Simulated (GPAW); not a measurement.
## Screening of a field by 1T-CdCl2 monolayer

Aim: the dipole that a field along the normal induces in 1T-CdCl2 monolayer.

Method: GPAW, PAW setups; layer in a repeated cell with vacuum, relaxation of atoms and in-plane cell, in the first sound run; inputs show where later runs differ, in GPAW 26.7.0.

## (1) Starting point

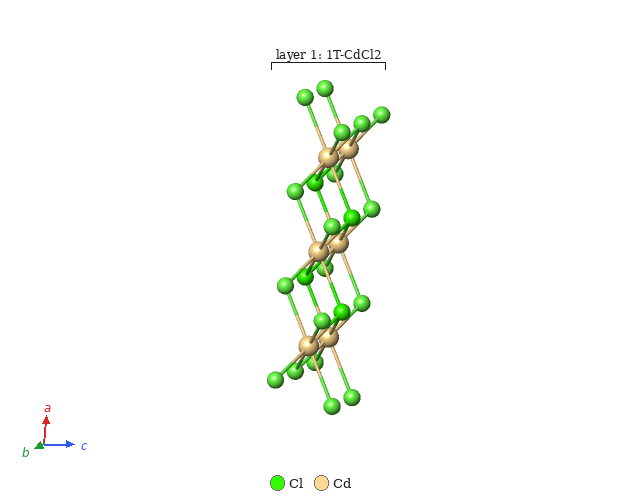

The cell as given, from the side, with the c axis across the page (chlorine green, cadmium orange). 2×1×1 cells are drawn. Some periodic images of atoms are drawn too.

The cell holds 3 atoms: 2 Cl and 1 Cd. Its edges and angles: a = 3.910 Å, b = 3.910 Å, c = 15.789 Å, α = 90.0°, β = 90.0°, γ = 120.0°. Vacuum lies along c.

Coordinates:

```cif
data_structure
_symmetry_space_group_name_H-M 'P 1'
_symmetry_Int_Tables_number 1
_cell_length_a 3.9100
_cell_length_b 3.9100
_cell_length_c 15.7889
_cell_angle_alpha 90.000
_cell_angle_beta 90.000
_cell_angle_gamma 120.000
_cell_volume 209.04
loop_
_atom_site_label
_atom_site_type_symbol
_atom_site_fract_x
_atom_site_fract_y
_atom_site_fract_z
_atom_site_occupancy
Cl1 Cl 0.66667 0.33333 0.44335 1
Cd2 Cd 0.00000 0.00000 0.50000 1
Cl3 Cl 0.33333 0.66667 0.55665 1
```

## (2) Relaxation

The atoms are relaxed first, since the surface dipole, and with it the work function, follows the positions of the outer layers.

run.py reads:

```python
import json
import numpy as np
from ase import Atoms
from ase.filters import FrechetCellFilter
from ase.optimize import BFGS
from gpaw import GPAW, PW

slab = Atoms(
    ['Cl', 'Cd', 'Cl'],
    positions=[
        [1.95500, 1.12872, 7.00000],
        [0.00000, 0.00000, 7.89443],
        [-0.00000, 2.25744, 8.78885]],
    cell=[[3.91, 0.0, 0.0], [-1.955, 3.38616, 0.0], [0.0, 0.0, 15.7889]],
    pbc=[True, True, True])

slab.calc = GPAW(mode=PW(600), xc='PBE', kpts={'size': (9, 9, 1), 'gamma': True},
                 occupations={'name': 'fermi-dirac', 'width': 0.05}, nbands='160%',
                 convergence={'density': 1e-05}, maxiter=200,
                 symmetry={'tolerance': 1e-3}, txt='slab.txt')
result = {}
# The in-plane cell is free; stress needs a cell that repeats along all three vectors
path = []
opt = BFGS(FrechetCellFilter(slab, mask=[1, 1, 0, 0, 0, 1]), maxstep=0.2)
opt.attach(lambda: path.append((slab.get_potential_energy(), slab.positions.tolist(), slab.get_forces().tolist())))
result['relaxed'] = bool(opt.run(fmax=0.02, steps=45))
result['path'] = path
result['cell'] = slab.cell.tolist()
print('in-plane lattice', slab.cell.cellpar().round(4)[[0, 1, 5]])
energy = slab.get_potential_energy()
fermi = slab.calc.get_fermi_level()
v = slab.calc.get_electrostatic_potential().mean((0, 1)) - fermi
n = slab.calc.get_pseudo_density().mean((0, 1))
L = slab.cell[2, 2]
z = np.arange(len(v)) * L / len(v)
low, high = slab.positions[:, 2].min(), slab.positions[:, 2].max()
below, above = np.interp([low - 4.8, high + 4.8], z, v)
slopes = [np.interp(x, z, np.gradient(v, z)) for x in (low - 4.8, high + 4.8)]
eps = np.array([[slab.calc.get_eigenvalues(k, s) for k in range(len(slab.calc.get_ibz_k_points()))]
                for s in range(slab.calc.get_number_of_spins())]) - fermi
top, bottom = eps[eps < 0].max(), eps[eps > 0].min()
dipole = slab.get_dipole_moment()[2]
print(f'energy {energy:.4f} eV, Fermi level {fermi:.4f} eV, dipole {dipole:.5f} e A')
print(f'potential 4.8 A off the faces, from the Fermi level: lower {below:.4f} eV, upper {above:.4f} eV')
print(f'slope of the potential there: lower {slopes[0]:.5f}, upper {slopes[1]:.5f} eV/A')
print(f'nearest levels on the mesh: {top:.4f} and {bottom:.4f} eV')
print('magnetic moment', round(slab.get_magnetic_moment(), 3))
result.update(energy=energy, fermi=fermi, dipole=dipole, below=below, above=above, slopes=slopes, edges=[top, bottom],
              z=z.tolist(), v=v.tolist(), n=n.tolist(), positions=slab.positions.tolist(),
              forces=slab.get_forces(apply_constraint=False).tolist(), moments=slab.get_magnetic_moments().tolist())
json.dump(result, open('result.json', 'w'))
```

Started as:

```sh
> OMP_NUM_THREADS=1 OPENBLAS_NUM_THREADS=1 python run.py
```

The log of the run:

```text
Step          Energy          fmax
BFGS:    0       -5.892117        3.969153
BFGS:    1       -6.634639        2.916591
BFGS:    2       -7.494414        1.147809
BFGS:    3       -7.607204        0.628132
BFGS:    4       -7.636478        0.491552
BFGS:    5       -7.657203        0.608174
BFGS:    6       -7.701400        0.716377
BFGS:    7       -7.759981        0.685135
BFGS:    8       -7.817105        0.450596
BFGS:    9       -7.849329        0.144930
BFGS:   10       -7.853020        0.009534
in-plane lattice [  3.8914   3.8914 120.    ]
energy -7.8530 eV, Fermi level -3.5034 eV, dipole -0.00053 e A
potential 4.8 A off the faces, from the Fermi level: lower 6.8390 eV, upper 6.8405 eV
slope of the potential there: lower -0.00045, upper -0.00043 eV/A
nearest levels on the mesh: -1.1832 and 2.7186 eV
magnetic moment 0.0
```

It took 2.2 min on 1 thread of AMD EPYC 9B45 (Zen 5), shared host; peak memory 0.34 GiB.

This step gave:

| Item | Value |
| --- | --- |
| dipole along the normal | -5.27e-4 e·Å |
| levels nearest the Fermi level on the mesh | -1.183, 2.719 eV from the Fermi level |

Table of electrostatic potential energy of an electron (without an applied field's), less the Fermi level, planar mean by z:

| z (Å) | electrostatic potential energy of an electron (without an applied field's), less the Fermi level, planar mean (eV) |
| --- | --- |
| 0 | 6.84 |
| 1 | 6.84 |
| 2 | 6.84 |
| 3 | 6.84 |
| 4 | 6.83 |
| 5 | 6.57 |
| 6 | -0.513 |
| 7 | -2.29 |
| 8 | -9.93 |
| 9 | -5.25 |
| 10 | 3.08 |
| 11 | 6.71 |
| 12 | 6.84 |
| 13 | 6.84 |
| 14 | 6.84 |
| 15 | 6.84 |

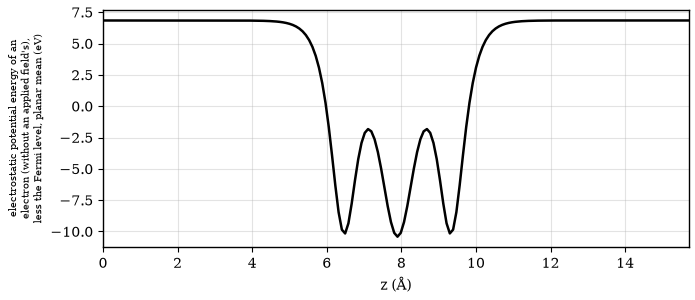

Electrostatic potential energy of an electron (without an applied field's), less the Fermi level, planar mean against z.

The pseudo valence density, planar mean by z:

| z (Å) | pseudo valence density, planar mean (e/Å³) |
| --- | --- |
| 3 | 2.1e-5 |
| 4 | 5.9e-4 |
| 5 | 0.0174 |
| 6 | 0.309 |
| 7 | 0.380 |
| 8 | 0.848 |
| 9 | 0.401 |
| 10 | 0.207 |
| 11 | 0.00844 |
| 12 | 3.0e-4 |
| 13 | 1.1e-5 |

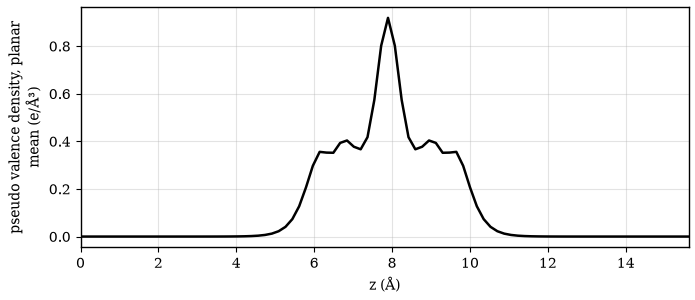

Pseudo valence density, planar mean, plotted against z.

The relaxation lowered the energy of the cell by 1.96 eV (energies extrapolated to zero smearing; the optimiser's log prints free energies). The largest force left on a free atom is 0.0068 eV/Å.

## (3) The slab's potential

With the geometry fixed, the planar mean of the potential gives the vacuum level on each side.

This step: GPAW, PAW setups; slab in vacuum (GPAW 26.7.0).

The cell differs from the one that the last finished run ended in (c 15.789 → 16.883 Å).

Changes to run.py since step 2:

```diff
@@ -3,4 +3,2 @@
 from ase import Atoms
-from ase.filters import FrechetCellFilter
-from ase.optimize import BFGS
 from gpaw import GPAW, PW
@@ -10,21 +8,14 @@
     positions=[
-        [1.95500, 1.12872, 7.00000],
-        [0.00000, 0.00000, 7.89443],
-        [-0.00000, 2.25744, 8.78885]],
-    cell=[[3.91, 0.0, 0.0], [-1.955, 3.38616, 0.0], [0.0, 0.0, 15.7889]],
-    pbc=[True, True, True])
+        [1.94569, 1.12334, 7.00000],
+        [-0.00000, -0.00000, 8.44155],
+        [-0.00000, 2.24669, 9.88309]],
+    cell=[[3.89137, 0.0, 0.0], [-1.94569, 3.37003, 0.0], [0.0, 0.0, 16.8831]],
+    pbc=[True, True, False])
 
-slab.calc = GPAW(mode=PW(600), xc='PBE', kpts={'size': (9, 9, 1), 'gamma': True},
+slab.calc = GPAW(mode=PW(400), xc='PBE', kpts={'size': (9, 9, 1), 'gamma': True},
                  occupations={'name': 'fermi-dirac', 'width': 0.05}, nbands='160%',
                  convergence={'density': 1e-05}, maxiter=200,
+                 poissonsolver={'dipolelayer': 'xy'},
                  symmetry={'tolerance': 1e-3}, txt='slab.txt')
 result = {}
-# The in-plane cell is free; stress needs a cell that repeats along all three vectors
-path = []
-opt = BFGS(FrechetCellFilter(slab, mask=[1, 1, 0, 0, 0, 1]), maxstep=0.2)
-opt.attach(lambda: path.append((slab.get_potential_energy(), slab.positions.tolist(), slab.get_forces().tolist())))
-result['relaxed'] = bool(opt.run(fmax=0.02, steps=45))
-result['path'] = path
-result['cell'] = slab.cell.tolist()
-print('in-plane lattice', slab.cell.cellpar().round(4)[[0, 1, 5]])
 energy = slab.get_potential_energy()
```

The log of the run:

```text
energy -7.6898 eV, Fermi level -2.6700 eV, dipole -0.00016 e A
potential 4.8 A off the faces, from the Fermi level: lower 5.7904 eV, upper 5.7915 eV
slope of the potential there: lower -0.00003, upper 0.00003 eV/A
nearest levels on the mesh: -2.2318 and 1.6671 eV
magnetic moment 0.0
```

Elapsed: 7.8 s, on 1 thread; peak memory 0.19 GiB.

Numbers from this step:

| Property | Result |
| --- | --- |
| dipole along the normal | -1.57e-4 e·Å |
| levels nearest the Fermi level on the mesh | -2.232, 1.667 eV from the Fermi level |
| upper work function | 5.791 eV |
| lower work function | 5.790 eV |
| upper ionisation energy | 8.023 eV |

The electrostatic potential energy of an electron (without an applied field's), less the Fermi level, planar mean by z:

| z (Å) | electrostatic potential energy of an electron (without an applied field's), less the Fermi level, planar mean (eV) |
| --- | --- |
| 0 | 5.79 |
| 1 | 5.79 |
| 2 | 5.79 |
| 3 | 5.79 |
| 4 | 5.79 |
| 5 | 5.75 |
| 6 | 4.56 |
| 7 | -11.0 |
| 8 | -6.01 |
| 9 | -4.35 |
| 10 | -9.79 |
| 11 | 4.96 |
| 12 | 5.76 |
| 13 | 5.79 |
| 14 | 5.79 |
| 15 | 5.79 |
| 16 | 5.79 |

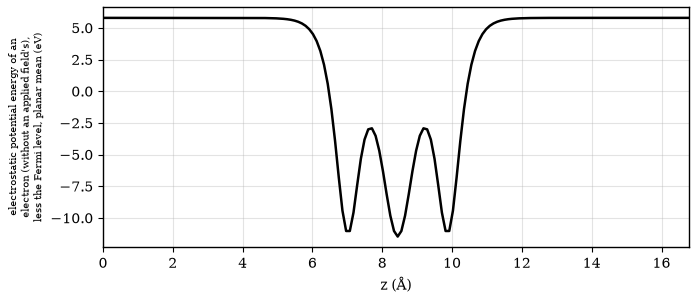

Electrostatic potential energy of an electron (without an applied field's), less the Fermi level, planar mean against z.

Pseudo valence density, planar mean against z:

| z (Å) | pseudo valence density, planar mean (e/Å³) |
| --- | --- |
| 3 | 3.9e-6 |
| 4 | 9.4e-5 |
| 5 | 0.00274 |
| 6 | 0.0809 |
| 7 | 0.352 |
| 8 | 0.485 |
| 9 | 0.419 |
| 10 | 0.352 |
| 11 | 0.0534 |
| 12 | 0.00182 |
| 13 | 6.8e-5 |

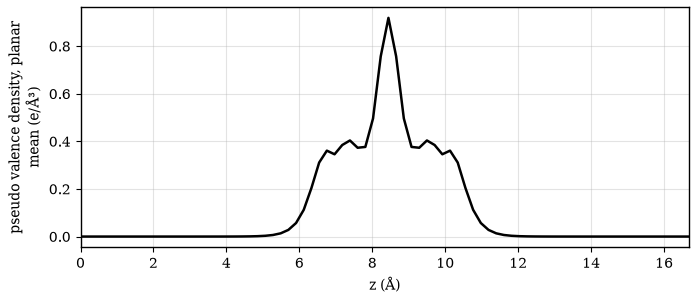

Pseudo valence density, planar mean against z.

The layer is gapped, so the Fermi level lies somewhere inside the gap, set by smearing and numerics, and these work functions are no property of the material; the band edges below the vacuum level are. The potential is flat to 2.9e-5 eV/Å where it is read, so the vacuum is wide enough.

## (4) In a field

A uniform field along the normal polarises the slab; the atoms stay fixed, so this is the electronic response alone.

Changes to run.py since step 3:

```diff
@@ -4,2 +4,3 @@
 from gpaw import GPAW, PW
+from gpaw.external import ConstantElectricField
 
@@ -18,2 +19,3 @@
                  poissonsolver={'dipolelayer': 'xy'},
+                 external=ConstantElectricField(-0.2, [0, 0, 1]),
                  symmetry={'tolerance': 1e-3}, txt='slab.txt')
```

The log of the run:

```text
energy -7.6955 eV, Fermi level -2.7646 eV, dipole -0.05734 e A
potential 4.8 A off the faces, from the Fermi level: lower 5.4904 eV, upper 6.2818 eV
slope of the potential there: lower -0.00003, upper 0.00005 eV/A
nearest levels on the mesh: -2.1333 and 1.7582 eV
magnetic moment 0.0
```

Wall time 19 s (1 thread); peak memory 0.26 GiB.

This step gave:

```
dipole along the normal                                         : -0.05734 e·Å
levels nearest the Fermi level on the mesh                      : -2.133, 1.758 eV from the Fermi level
potential below the slab, the applied field's own ramp left out : 5.490 eV from the Fermi level
potential above the slab, the applied field's own ramp left out : 6.282 eV from the Fermi level
```

Table of electrostatic potential energy of an electron (without an applied field's), less the Fermi level, planar mean by z:

| z (Å) | electrostatic potential energy of an electron (without an applied field's), less the Fermi level, planar mean (eV) |
| --- | --- |
| 0 | 5.89 |
| 2 | 5.49 |
| 4 | 5.49 |
| 6 | 4.30 |
| 8 | -5.99 |
| 10 | -9.45 |
| 12 | 6.25 |
| 14 | 6.28 |
| 16 | 6.28 |

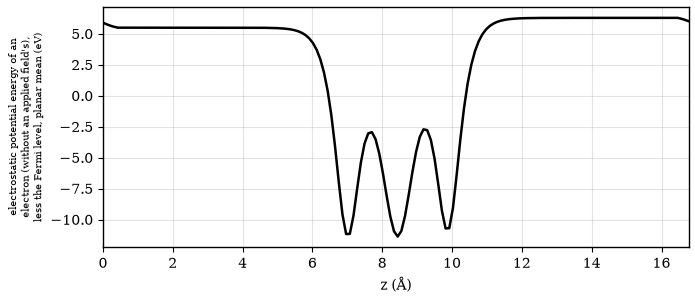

Electrostatic potential energy of an electron (without an applied field's), less the Fermi level, planar mean, plotted against z.

Force by atom:

| atom | x (eV/Å) | y (eV/Å) | z (eV/Å) | size |
| --- | --- | --- | --- | --- |
| Cl1 | 0.000 | 0.000 | 0.053 | 0.053 |
| Cd2 | 0.000 | 0.000 | -0.104 | 0.104 |
| Cl3 | 0.000 | 0.000 | 0.051 | 0.051 |

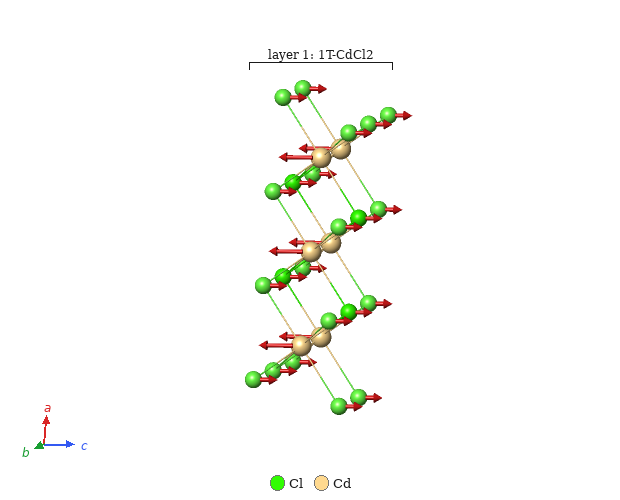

Force as arrows, the longest 0.104 eV/Å. 2×1×1 cells are drawn. Some periodic images of atoms are drawn too.

The dipole is now -0.0573 e Å, against -1.6e-4 in the run without a field.

## (5) In a field

Changes to run.py since step 4:

```diff
@@ -19,3 +19,3 @@
                  poissonsolver={'dipolelayer': 'xy'},
-                 external=ConstantElectricField(-0.2, [0, 0, 1]),
+                 external=ConstantElectricField(-0.1, [0, 0, 1]),
                  symmetry={'tolerance': 1e-3}, txt='slab.txt')
```

The log of the run:

```text
energy -7.6912 eV, Fermi level -2.7881 eV, dipole -0.02866 e A
potential 4.8 A off the faces, from the Fermi level: lower 5.7114 eV, upper 6.1070 eV
slope of the potential there: lower -0.00004, upper 0.00005 eV/A
nearest levels on the mesh: -2.1128 and 1.7842 eV
magnetic moment 0.0
```

Run time: 20 s. Hardware: 1 thread; peak memory 0.26 GiB.

This step gave:

- dipole along the normal: -0.02866 e·Å
- levels nearest the Fermi level on the mesh: -2.113, 1.784 eV from the Fermi level
- potential below the slab, the applied field's own ramp left out: 5.711 eV from the Fermi level
- potential above the slab, the applied field's own ramp left out: 6.107 eV from the Fermi level

Table of electrostatic potential energy of an electron (without an applied field's), less the Fermi level, planar mean by z:

| z (Å) | electrostatic potential energy of an electron (without an applied field's), less the Fermi level, planar mean (eV) |
| --- | --- |
| 0 | 5.91 |
| 1 | 5.71 |
| 2 | 5.71 |
| 3 | 5.71 |
| 4 | 5.71 |
| 5 | 5.67 |
| 6 | 4.50 |
| 7 | -11.0 |
| 8 | -5.93 |
| 9 | -4.19 |
| 10 | -9.55 |
| 11 | 5.26 |
| 12 | 6.08 |
| 13 | 6.11 |
| 14 | 6.11 |
| 15 | 6.11 |
| 16 | 6.11 |

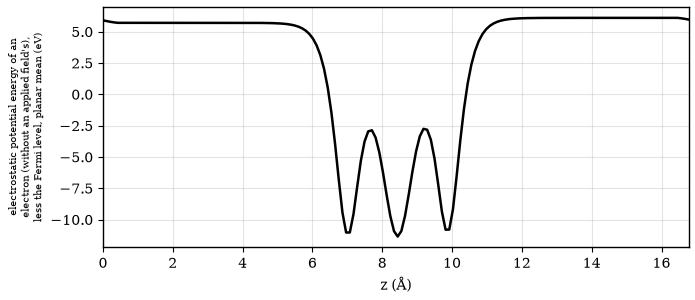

Electrostatic potential energy of an electron (without an applied field's), less the Fermi level, planar mean against z.

Force by atom:

| atom | x (eV/Å) | y (eV/Å) | z (eV/Å) | size |
| --- | --- | --- | --- | --- |
| Cl1 | 0.0000 | 0.0000 | 0.0263 | 0.0263 |
| Cd2 | 0.0000 | 0.0000 | -0.0520 | 0.0520 |
| Cl3 | 0.0000 | 0.0000 | 0.0254 | 0.0254 |

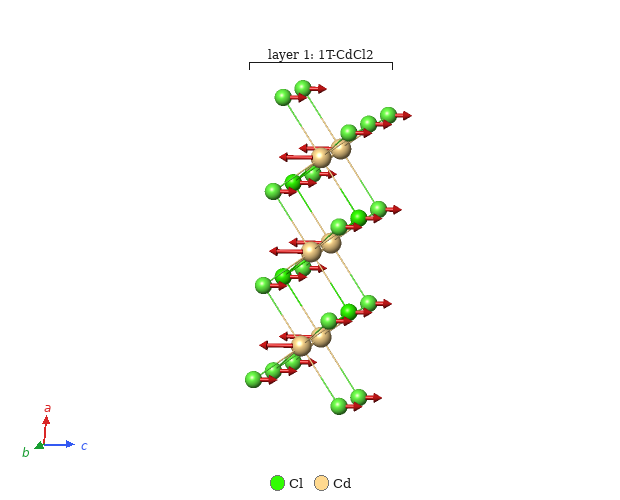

Force as arrows, the longest 0.0520 eV/Å. 2×1×1 cells are drawn. Some periodic images of atoms are drawn too.

The dipole is now -0.0287 e Å, against -1.6e-4 in the run without a field.

## (6) In a field

Changes to run.py since step 5:

```diff
@@ -19,3 +19,3 @@
                  poissonsolver={'dipolelayer': 'xy'},
-                 external=ConstantElectricField(-0.1, [0, 0, 1]),
+                 external=ConstantElectricField(-0.05, [0, 0, 1]),
                  symmetry={'tolerance': 1e-3}, txt='slab.txt')
```

The log of the run:

```text
energy -7.6901 eV, Fermi level -2.7951 eV, dipole -0.01433 e A
potential 4.8 A off the faces, from the Fermi level: lower 5.8173 eV, upper 6.0151 eV
slope of the potential there: lower -0.00004, upper 0.00004 eV/A
nearest levels on the mesh: -2.1065 and 1.7919 eV
magnetic moment 0.0
```

The job ended after 19 s (1 thread; peak memory 0.26 GiB).

## (7) In a field

Changes to run.py since step 6:

```diff
@@ -19,3 +19,3 @@
                  poissonsolver={'dipolelayer': 'xy'},
-                 external=ConstantElectricField(-0.05, [0, 0, 1]),
+                 external=ConstantElectricField(0.05, [0, 0, 1]),
                  symmetry={'tolerance': 1e-3}, txt='slab.txt')
```

The log of the run:

```text
energy -7.6901 eV, Fermi level -2.7950 eV, dipole 0.01434 e A
potential 4.8 A off the faces, from the Fermi level: lower 6.0150 eV, upper 5.8171 eV
slope of the potential there: lower -0.00004, upper 0.00004 eV/A
nearest levels on the mesh: -2.1066 and 1.7918 eV
magnetic moment 0.0
```

Elapsed: 18 s, on 1 thread; peak memory 0.26 GiB.

## (8) Field on

Changes to run.py since step 7:

```diff
@@ -19,3 +19,3 @@
                  poissonsolver={'dipolelayer': 'xy'},
-                 external=ConstantElectricField(0.05, [0, 0, 1]),
+                 external=ConstantElectricField(0.1, [0, 0, 1]),
                  symmetry={'tolerance': 1e-3}, txt='slab.txt')
```

The log of the run:

```text
energy -7.6912 eV, Fermi level -2.7879 eV, dipole 0.02867 e A
potential 4.8 A off the faces, from the Fermi level: lower 6.1069 eV, upper 5.7112 eV
slope of the potential there: lower -0.00005, upper 0.00004 eV/A
nearest levels on the mesh: -2.1130 and 1.7840 eV
magnetic moment 0.0
```

The job ended after 20 s (1 thread; peak memory 0.26 GiB).

Electrostatic potential energy of an electron (without an applied field's), less the Fermi level, planar mean against z:

| z (Å) | electrostatic potential energy of an electron (without an applied field's), less the Fermi level, planar mean (eV) |
| --- | --- |
| 0 | 5.91 |
| 2 | 6.11 |
| 4 | 6.10 |
| 6 | 4.86 |
| 8 | -5.86 |
| 10 | -9.80 |
| 12 | 5.68 |
| 14 | 5.71 |
| 16 | 5.71 |

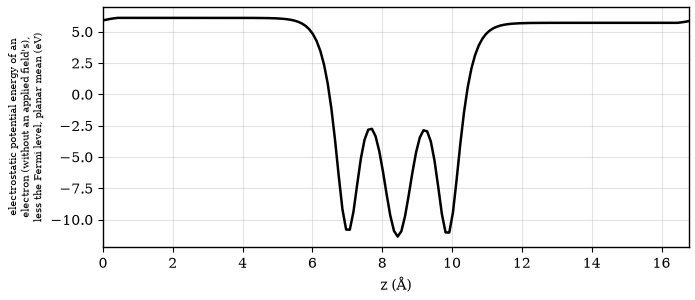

Electrostatic potential energy of an electron (without an applied field's), less the Fermi level, planar mean against z.

The dipole is now 0.0287 e Å, against -1.6e-4 in the run without a field.

## (9) In a field

Changes to run.py since step 8:

```diff
@@ -19,3 +19,3 @@
                  poissonsolver={'dipolelayer': 'xy'},
-                 external=ConstantElectricField(0.1, [0, 0, 1]),
+                 external=ConstantElectricField(0.2, [0, 0, 1]),
                  symmetry={'tolerance': 1e-3}, txt='slab.txt')
```

The log of the run:

```text
energy -7.6955 eV, Fermi level -2.7644 eV, dipole 0.05734 e A
potential 4.8 A off the faces, from the Fermi level: lower 6.2816 eV, upper 5.4902 eV
slope of the potential there: lower -0.00005, upper 0.00003 eV/A
nearest levels on the mesh: -2.1335 and 1.7580 eV
magnetic moment 0.0
```

Elapsed: 19 s, on 1 thread; peak memory 0.26 GiB.

The dipole is now 0.0573 e Å, against -1.6e-4 in the run without a field.

[end of part 1 of 2]

[Logs are printed without paths, hosts, clocks, repeated set-up lines and the standing remarks that a program may print on its own settings, such as how far it seeks lower states.]

[Hosts, paths, dates, database ids (printed as entryN), source tags and the programs' standing remarks are cut or masked in the printed files.]
